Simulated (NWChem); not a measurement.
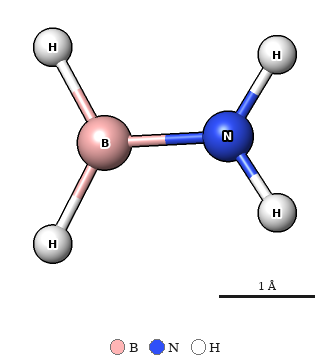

Figure 1. The input geometry (ball-and-stick view, seen at an oblique angle). Bond lengths as drawn: B–H 1.20 Å, B–N 1.38 Å and H–N 1.01 Å.

Run report: BNH$_{4}$, single-point calculation

System: BNH$_{4}$, SMILES BN.
Method: r2SCAN/cc-pVTZ, RKS (NWChem 7.3.0).

The geometry comes from this level: PBE0-D4/def2-TZVP.

## The input
```
START bh4n
TITLE "BH4N r2SCAN"
memory stack 880 mb heap 220 mb global 1100 mb
charge 0

GEOMETRY units angstrom noautosym nocenter noautoz
load bh4n.xyz
END

BASIS spherical bse
* library cc-pVTZ
END

DFT
xc r2scan
grid medium
convergence energy 1e-08
iterations 100
mulliken
print low
END

TASK dft energy
```

## File bh4n.xyz
```
6
BH4N r2SCAN
B     -0.128200    -0.679600    -0.025600
N      0.146100     0.677400     0.010800
H      0.225800    -1.368000     0.887500
H     -0.712000    -1.128700    -0.969200
H     -0.121600     1.313700    -0.720800
H      0.632000     1.121400     0.771300
```

Machine: 1 thread of Intel Xeon @ 2.50GHz (Skylake/Cascade Lake), 12 GiB of memory available, shared host.

Launch command:
```bash
nwchem bh4n.nw > bh4n.out
```

## Output
```
Northwest Computational Chemistry Package (NWChem) 7.3.0
             --------------------------------------------------------

           Job information
           ---------------

    nwchem branch   = 7.3.0
    use scalapack   = T
    input           = bh4n.nw
    prefix          = bh4n.
    data base       = ./bh4n.db
    status          = startup
    nproc           =        1

           Memory information
           ------------------

    heap     =     28835834 doubles =      220.0 Mbytes
    stack    =    115343359 doubles =      880.0 Mbytes
    global   =    144179200 doubles =     1100.0 Mbytes (distinct from heap & stack)
    total    =    288358393 doubles =     2200.0 Mbytes
    verify   = yes
    hardfail = no

           Directory information
           ---------------------

  0 permanent = .
  0 scratch   = .

                                NWChem Input Module
                                -------------------

                                    BH4N r2SCAN
                                    -----------

 Scaling coordinates for geometry "geometry" by  1.889725989
 (inverse scale =  0.529177249)

                             Geometry "geometry" -> ""
                             -------------------------

 Output coordinates in angstroms (scale by  1.889725989 to convert to a.u.)

  No.       Tag          Charge          X              Y              Z
 ---- ---------------- ---------- -------------- -------------- --------------
    1 B                    5.0000    -0.12820000    -0.67960000    -0.02560000
    2 N                    7.0000     0.14610000     0.67740000     0.01080000
    3 H                    1.0000     0.22580000    -1.36800000     0.88750000
    4 H                    1.0000    -0.71200000    -1.12870000    -0.96920000
    5 H                    1.0000    -0.12160000     1.31370000    -0.72080000
    6 H                    1.0000     0.63200000     1.12140000     0.77130000

      Atomic Mass
      -----------

      B                 11.009310
      N                 14.003070
      H                  1.007825

 Effective nuclear repulsion energy (a.u.)      32.3160953887

            Nuclear Dipole moment (a.u.)
            ----------------------------
        X                 Y               Z
 ---------------- ---------------- ----------------
     0.7670397788     2.4230066626    -0.1579810926

            XYZ format geometry
            -------------------
     6
 geometry
 B                    -0.12820000    -0.67960000    -0.02560000
 N                     0.14610000     0.67740000     0.01080000
 H                     0.22580000    -1.36800000     0.88750000
 H                    -0.71200000    -1.12870000    -0.96920000
 H                    -0.12160000     1.31370000    -0.72080000
 H                     0.63200000     1.12140000     0.77130000

 ==============================================================================
                                internuclear distances
 ------------------------------------------------------------------------------
       center one      |      center two      | atomic units |  angstroms
 ------------------------------------------------------------------------------
    2 N                |   1 B                |     2.61713  |     1.38492
    3 H                |   1 B                |     2.26212  |     1.19706
    4 H                |   1 B                |     2.26207  |     1.19704
    5 H                |   2 N                |     1.90082  |     1.00587
    6 H                |   2 N                |     1.90065  |     1.00578
 ------------------------------------------------------------------------------
                         number of included internuclear distances:          5
 ==============================================================================

 ==============================================================================
                                 internuclear angles
 ------------------------------------------------------------------------------
        center 1       |       center 2       |       center 3       |  degrees
 ------------------------------------------------------------------------------
    2 N                |   1 B                |   3 H                |   119.00
    2 N                |   1 B                |   4 H                |   119.01
    3 H                |   1 B                |   4 H                |   121.99
    1 B                |   2 N                |   5 H                |   123.23
    1 B                |   2 N                |   6 H                |   123.24
    5 H                |   2 N                |   6 H                |   113.53
 ------------------------------------------------------------------------------
                            number of included internuclear angles:          6
 ==============================================================================

 Summary of "ao basis" -> "" (spherical)
 ------------------------------------------------------------------------------
       Tag                 Description            Shells   Functions and Types
 ---------------- ------------------------------  ------  ---------------------
 *                          cc-pVTZ                   on all atoms

                                 NWChem DFT Module
                                 -----------------

                                    BH4N r2SCAN

                      Basis "ao basis" -> "ao basis" (spherical)
                      -----
  [basis functions not shown]

 Summary of "ao basis" -> "ao basis" (spherical)
 ------------------------------------------------------------------------------
       Tag                 Description            Shells   Functions and Types
 ---------------- ------------------------------  ------  ---------------------
 B                          cc-pVTZ                 10       30   4s3p2d1f
 N                          cc-pVTZ                 10       30   4s3p2d1f
 H                          cc-pVTZ                  6       14   3s2p1d

  Caching 1-el integrals
   Time after variat. SCF:      1.0

     ---------------------------------------------
      Total Density - Mulliken Population Analysis
     ---------------------------------------------

    Atom       Charge   Shell Charges
 -----------   ------   -------------------------------------------------------
    1 B    5     5.00   1.96  0.16  0.84  0.29  0.55  0.89  0.21  0.04  0.05  0.01
    2 N    7     7.55   1.95  0.21  0.95  0.39  1.09  1.99  0.96  0.00  0.01  0.00
    3 H    1     1.00   0.25  0.51  0.24  0.00  0.00  0.00
    4 H    1     1.00   0.25  0.51  0.24  0.00  0.00  0.00
    5 H    1     0.72   0.22  0.36  0.08  0.01  0.03  0.00
    6 H    1     0.72   0.22  0.36  0.08  0.01  0.03  0.00
   Time prior to 1st pass:      1.0

           Memory utilization after 1st SCF pass:
           Heap Space remaining (MW):        0.00                  72
          Stack Space remaining (MW):      115.34           115342612

   convergence    iter        energy       DeltaE   RMS-Dens  Diis-err    time
 ---------------- ----- ----------------- --------- --------- ---------  ------
 d= 0,ls=0.0,diis     1    -81.9874036813 -1.14D+02  3.61D-03  2.57D-01     7.0
 d= 0,ls=0.0,diis     2    -81.9855857357  1.82D-03  1.95D-03  2.68D-01    12.6
 d= 0,ls=0.0,diis     3    -82.0092303973 -2.36D-02  6.27D-04  5.10D-02    18.5
 d= 0,ls=0.0,diis     4    -82.0147539433 -5.52D-03  1.07D-04  5.89D-04    24.4
 d= 0,ls=0.0,diis     5    -82.0148207561 -6.68D-05  3.22D-05  4.80D-05    30.3
  Resetting Diis
 d= 0,ls=0.0,diis     6    -82.0148280490 -7.29D-06  4.14D-06  8.03D-07    36.2
 d= 0,ls=0.0,diis     7    -82.0148281674 -1.18D-07  8.40D-07  8.44D-09    42.2
 d= 0,ls=0.0,diis     8    -82.0148281667  7.47D-10  3.93D-07  1.69D-08    48.1

         Total DFT energy =      -82.014828166666
      One electron energy =     -173.508757216692
           Coulomb energy =       71.605738713994
    Exchange-Corr. energy =      -12.427905052649
 Nuclear repulsion energy =       32.316095388681

 Numeric. integr. density =       16.000000165477

     Total iterative time =     47.0s

     ---------------------------------------------
      Total Density - Mulliken Population Analysis
     ---------------------------------------------

    Atom       Charge   Shell Charges
 -----------   ------   -------------------------------------------------------
    1 B    5     5.07   1.98  0.14  0.72  0.21  0.66  1.00  0.25  0.05  0.06  0.01
    2 N    7     7.24   1.96  0.21  0.89  0.39  1.06  1.80  0.91  0.00  0.01  0.00
    3 H    1     1.02   0.27  0.50  0.24  0.00  0.01  0.00
    4 H    1     1.02   0.27  0.50  0.24  0.00  0.01  0.00
    5 H    1     0.83   0.27  0.43  0.06  0.02  0.04  0.01
    6 H    1     0.83   0.27  0.43  0.06  0.02  0.04  0.01

     -------------------------------------------
      Total Density - Lowdin Population Analysis
     -------------------------------------------

    Atom       Charge   Shell Charges
 -----------   ------   -------------------------------------------------------
    1 B    5     5.31   1.59  0.31  0.55  0.24  0.60  1.04  0.46  0.09  0.34  0.10
    2 N    7     6.46   1.56  0.36  0.62  0.27  0.96  1.55  1.00  0.00  0.12  0.01
    3 H    1     1.06   0.25  0.45  0.26  0.01  0.07  0.01
    4 H    1     1.06   0.25  0.45  0.26  0.01  0.07  0.01
    5 H    1     1.06   0.26  0.36  0.13  0.03  0.22  0.06
    6 H    1     1.06   0.26  0.36  0.13  0.03  0.22  0.06

 Task  times  cpu:       48.1s     wall:       48.1s
 Total times  cpu:       48.1s     wall:       48.1s
```

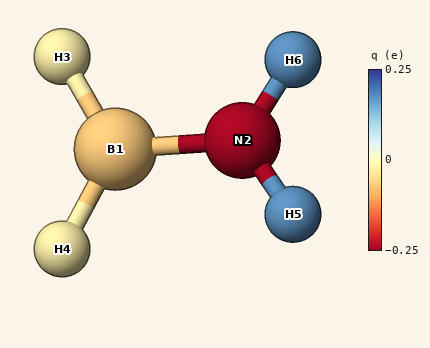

Figure 2. Mulliken charges, as the colour of each atom (ball-and-stick view, seen at a tilt; atoms are numbered from 1 in the order of the input). By element: B −0.07, N −0.24 and H −0.02 to +0.17 e.

## Key numbers

- outcome: converged
- total energy: −82.014828 hartree
- wall time: 49 s
- peak memory: 0.12 GiB
